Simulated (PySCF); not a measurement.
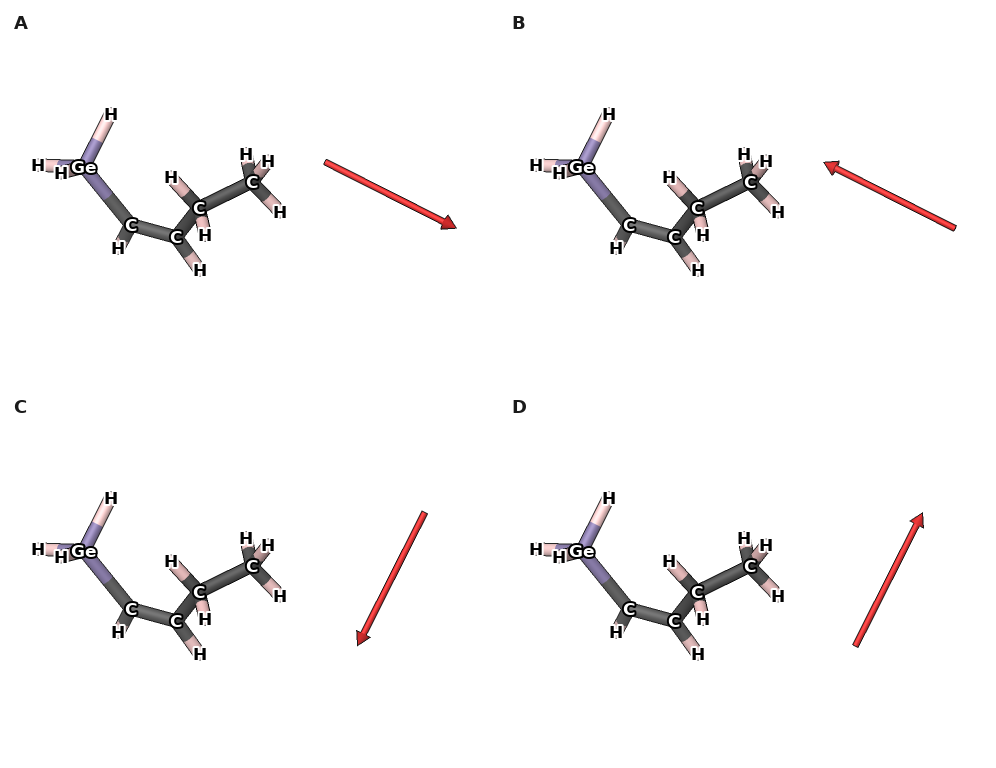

The same molecule four times, each with an arrow. The computed structure is the end point of a GFN2-xTB optimisation. No frequency run is at hand to confirm it as a minimum. Method: B3LYP/pcJ-1 (pcSseg-1 on Ge), gas phase (PySCF 2.14.0).

### Which arrow points along the dipole moment, from the negative to the positive end?

A. The dipole moment is 1.03 D.

The geometry is semi-empirical. Around Ge such bond lengths and angles can be off by a tenth of an ångström or more and by several degrees, and values that hang on the shape move with them.

The PySCF run behind this (15 atoms in its input) took 48 s of wall time on one thread of Arm Neoverse V1, with a peak memory of 1 GiB. The host was shared with other jobs.
